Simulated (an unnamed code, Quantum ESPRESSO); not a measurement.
# ZnSe [001], zinc blende: pulling along c

The c axis is held at a set length while the cell relaxes sideways. How do the lateral strain and the stress follow? The strained cell has c along the load; unstrained it is a = 3.9833 Å, b = 3.9833 Å, c = 5.6333 Å, α = 90.00°, β = 90.00°, γ = 90.00°, with 4 atoms.

Calculated with the unnamed code, PBEsol, PAW files of the set soft_1, cutoff 600 eV, Fermi–Dirac smearing 0.02 eV, k-mesh 7×7×5, no spin polarisation, no spin-orbit coupling.

Relaxed positions at 0 %:

```csv
atom,x,y,z
Se,0.5000,0.0000,0.7500
Se,0.0000,0.5000,0.2500
Zn,0.0000,0.0000,0.0000
Zn,0.5000,0.5000,0.5000
```

```csv
ε_c (%),a (Å),c (Å),ε_a (%),"σ (GPa, tension positive)"
−3,4.0297,5.4643,1.164,−1.36
−2,4.0141,5.5206,0.773,−0.93
0,3.9833,5.6333,0.000,0.00
1,3.9691,5.6896,−0.358,0.52
2,3.9547,5.7459,−0.720,1.05
3,3.9406,5.8023,−1.074,1.60
```

**Question.** Fit both responses and give the free strain and the stress at −1 %, a row left out above.

Least squares with y = y0 + y1 ε + y2 ε² (ε in %) gives ε_a = 0.006 + (−0.3729) ε + (0.0044) ε² and σ = 0.01 + (0.494) ε + (0.013) ε² GPa. The linear terms put the ratio of free to applied strain at −0.373 and the Young modulus at 49 GPa.

At −1 % the free strain comes out as 0.384 %. The run itself gives 0.389 %, so the estimate misses by 0.005 %; the fitted rows themselves lie up to 0.006 % off the law.

The stress comes out as −0.47 GPa. The run itself gives −0.47 GPa, so the estimate misses by 0.00 GPa, a rounding's worth.

Along a cube axis ν = C12/(C11 + C12) and Y = (C11 − C12)(C11 + 2C12)/(C11 + C12), so C11 = Y(1 − ν)/[(1 + ν)(1 − 2ν)] = 89 GPa and C12 = 53 GPa.

The same fit over all rows at other levels or in other programs gives the strain ratio = −0.372 with PBEsol (Quantum ESPRESSO, GBRV).

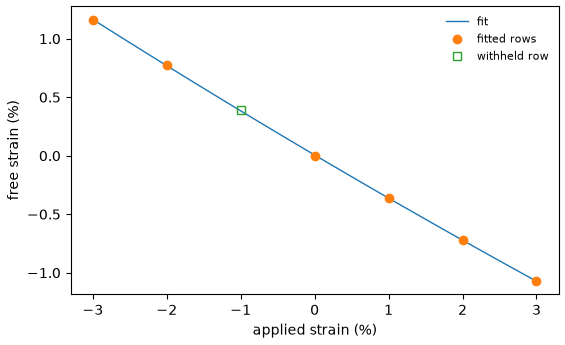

The fitted law, the rows behind it and the withheld row.

Measured cost of this study's runs, whether or not they are used above (PBEsol, ZnSe), on shared hosts:

| program | run | atoms | k-mesh | cutoff | hardware | runs | wall time |
| --- | --- | --- | --- | --- | --- | --- | --- |
| unnamed code | cell relaxation | 2 | 9×9×9 | 600 eV | 4 threads of Intel Xeon Platinum 8259CL at 2.50GHz (Skylake/Cascade Lake) | 1 | 14 s |
| unnamed code | cell relaxation and bands | 4 | 7×7×5 | 600 eV | 4 threads of Intel Xeon Platinum 8259CL at 2.50GHz (Skylake/Cascade Lake) | 7 | 17 to 30 s each |

[Logs are printed without paths, hosts, clocks, repeated set-up lines and the standing remarks that a program may print on its own settings, such as how far it seeks lower states.]

[This study's Quantum ESPRESSO runs used version 7.5.]
